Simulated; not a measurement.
**CH₉HfN₃O: density, localisation and related maps**

```xyz
15

C    -0.6596   -1.9824    1.5983
Hf    0.1401    0.4276   -0.5404
N     0.8716   -0.3319   -2.2956
N     1.5745    1.6719    0.2256
N    -1.4799    1.5882   -1.0111
O    -0.3275   -0.9812    0.7099
H    -0.1275   -2.9230    1.3633
H    -1.7437   -2.1992    1.5749
H    -0.3988   -1.7035    2.6362
H     1.7031   -0.0094   -2.7841
H     0.5252   -1.1578   -2.7793
H     2.3778    1.3864    0.7816
H     1.5564    2.6884    0.2015
H    -1.7523    1.8803   -1.9462
H    -2.2062    1.8901   -0.3650
```

Geometry: PBE0-D4/def2-SVP; core potentials replace the inner electrons of Hf.

These are results of isolated molecule in a Gaussian basis; Kohn-Sham density functional theory, functional PBE0, not measurements.

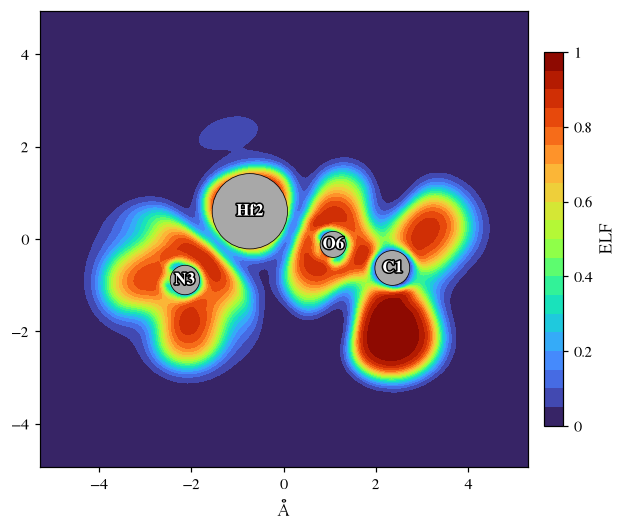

Figure 1. Electron localisation function on the plane of atoms N3, Hf2 and O6. Grey discs cover the atomic cores.

> Read the bonding off the picture.

- Atoms in the plane: C, Hf, N and O.
- C–O (1.38 Å): the ELF peaks at about 0.90 between the atoms, as expected for a shared but strongly polarised pair.
- Hf–O (1.94 Å): the ELF peaks at about 0.80 in the valence shell of O, 0.6 Å from its nucleus, and drops to about 0.15 between the two atoms.
- Hf–N (2.05 Å): the ELF peaks at about 0.90 in the valence shell of N, 0.6 Å from its nucleus, and is about 0.25 at the midpoint.

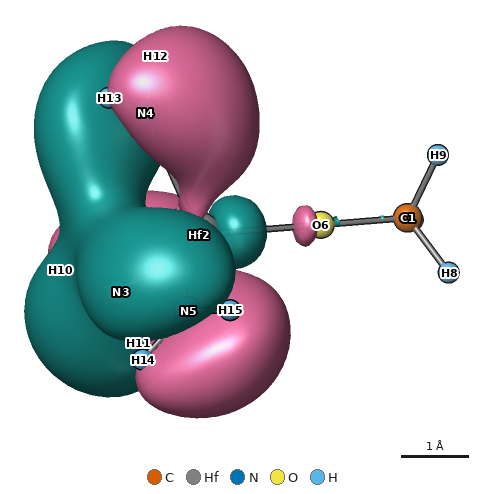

Figure 2. The HOMO at ±0.06 Å⁻³ᐟ² (teal and pink are the two phases), seen at a tilt.

> What is the character of this orbital?

Its weight (Hirshfeld) is mainly on N3 (about 25 %), N4 (about 25 %), N5 (about 25 %) and Hf2 (about 15 %); largely a combination of lone pairs on N3, N4 and N5. Its energy is −6.80 eV.

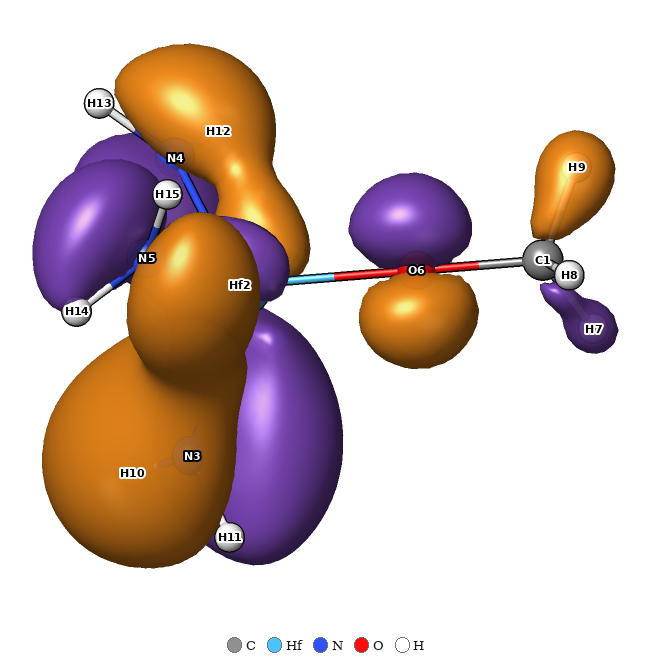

Figure 3. The HOMO−1 at ±0.08 Å⁻³ᐟ² (orange and purple are the two phases), seen at a tilt.

> Describe this orbital and give its energy.

Its weight (Hirshfeld) is mainly on N3 (about 45 %), Hf2 (about 15 %), N4 (about 10 %), N5 (about 10 %) and O6 (about 5 %). It is one of a degenerate set, so its orientation is arbitrary. Its energy is −7.09 eV.

The run behind this (15 atoms in its input) took 13 s on 2 threads of Arm Neoverse V1. Launch command: `dft run input.yaml --threads 2 --pin off --max-ram 6090MiB --events-out events.jsonl --progress --plain --runs-dir runs`. The host was shared, and the program was a development build.
